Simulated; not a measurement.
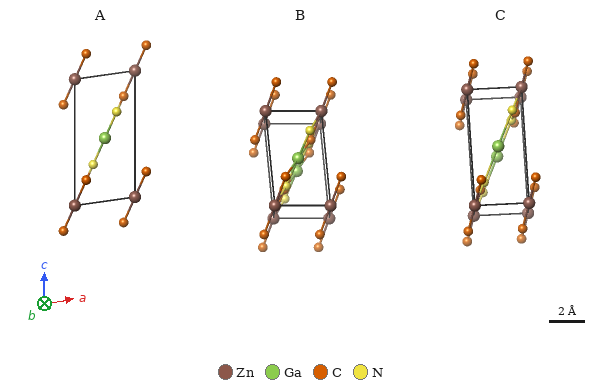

3 geometries from one relaxation of solid ZnGaC₂N₂ (a generated structure, set up in P-1) (coarse preliminary run), in shuffled order. A ball-and-stick model of the cell of the calculation, seen along the b axis.

All numbers below come from DFT PBE, scalar-relativistic, plane waves, PAW. (plane-wave cutoff 420 eV; k-point mesh 6 × 4 × 4; occupations gaussian; smearing width 0.1 eV; no spin polarisation; cell and atoms relaxed; force threshold 0.04 eV/Å; at most 70 steps)

> Put them in the order of the run, from the start to the converged end.

A, C, B. They are steps 0, 10, 25, at +2.818 eV per cell of the calculation, +0.823 eV per cell of the calculation relative to the last. The energy falls by 2.818 eV per cell of the calculation in 21 accepted moves (25 points after the start). Largest force component: 1.8 eV/Å at the start, 0.025 eV/Å at the end. The pressure goes from 6.32 to 0.04 GPa. The line search rejected the trial steps at points 16, 19 of the run, counted from 0. At 2 points the geometry stayed and the basis and grid were re-selected for the new cell (energy shift of 1.7 meV per cell of the calculation at most each time). The largest moves relative to the cell, 0.44 Å, are those of C atoms. Largest moves by element: C 0.44 Å, N 0.33 Å. Ga and Zn stay in place. Cell: a 3.627 → 3.305 Å (−8.9 %), b 4.082 → 4.054 Å (−0.7 %), c 7.569 → 5.537 Å (−26.8 %), α 75.6° → 95.4°, β 79.0° → 94.4°, γ 76.4° → 79.5°. Volume −30.6 %. Some distances before and after: C–Ga 3.582 → 2.073 Å, N–Zn 3.564 → 2.175 Å, C–Zn 1.917 → 2.070 Å, Ga–N 1.985 → 2.099 Å. Bond angles that change, for instance: Zn–C–N 180.0° → 130.8°, Ga–N–C 180.0° → 134.1°. The space group stays P-1 (No. 2).

Limits of the set-up: the k-point mesh may be coarse for a cell with partly filled bands.

The PBE cell relaxation behind this (6 atoms in its input) needed 82 s of wall time on one thread of AMD EPYC 9R45 (Zen 5), with a peak memory of 0.57 GiB. Command: `dft run input.yaml --threads 1 --pin off --max-ram 2560MiB --backend cpu --events-out ev --progress --plain --runs-dir out`. The host was shared, so the time is rough. The program was a development build.
